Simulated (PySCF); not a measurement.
```json
{"atom": "F", "x (Å)": "1.9102", "y (Å)": "-1.4097", "z (Å)": "-0.6488"}
{"atom": "C", "x (Å)": "1.9840", "y (Å)": "-0.6767", "z (Å)": "0.6385"}
{"atom": "Al", "x (Å)": "0.5942", "y (Å)": "0.0507", "z (Å)": "-0.5874"}
{"atom": "Cl", "x (Å)": "-0.4039", "y (Å)": "1.8567", "z (Å)": "0.1863"}
{"atom": "Al", "x (Å)": "-2.3008", "y (Å)": "0.7593", "z (Å)": "0.1267"}
{"atom": "F", "x (Å)": "-3.0296", "y (Å)": "1.1984", "z (Å)": "-1.2879"}
{"atom": "Cl", "x (Å)": "-3.2155", "y (Å)": "0.6772", "z (Å)": "1.9233"}
{"atom": "Cl", "x (Å)": "-1.2360", "y (Å)": "-1.1084", "z (Å)": "-0.3736"}
{"atom": "H", "x (Å)": "1.8906", "y (Å)": "-1.4596", "z (Å)": "1.3947"}
{"atom": "H", "x (Å)": "3.0062", "y (Å)": "-0.2971", "z (Å)": "0.6598"}
{"atom": "H", "x (Å)": "0.8058", "y (Å)": "0.4119", "z (Å)": "-2.0576"}
```

Geometry: GFN2-xTB.

The calculation used PBE0/pcSseg-1, SCF density, gas phase, non-relativistic in PySCF 2.14.0.

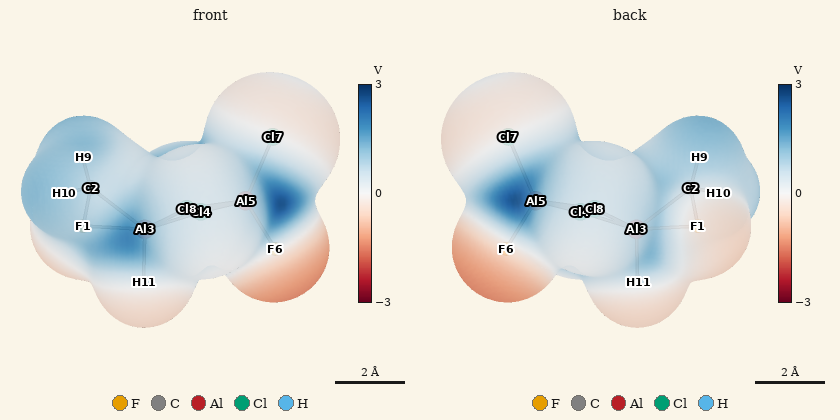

CH$_{3}$Al$_{2}$Cl$_{3}$F$_{2}$. The molecular electrostatic potential painted on the density surface at 0.002 e/bohr³, seen from the front and from behind; red is negative and blue positive.

**Which sites attract a positive test charge, and which a negative one?**

A positive charge is drawn to the negative regions and a negative charge to the positive ones. The most negative region (about −1.4 V, or −32 kcal/mol for a unit charge) lies over F6, the most positive (about +2.5 V, or +58 kcal/mol for a unit charge) over Al5.

**How polar is the molecule by this calculation?**

Its dipole moment is 3.11 D.

Time and hardware: the PBE0/pcSseg-1 NMR shielding run behind this (11 atoms in its input) took 66 s (wall time) on one thread of Arm Neoverse N1, with a peak memory of 0.77 GiB. The host was shared with other jobs, which can slow a run.
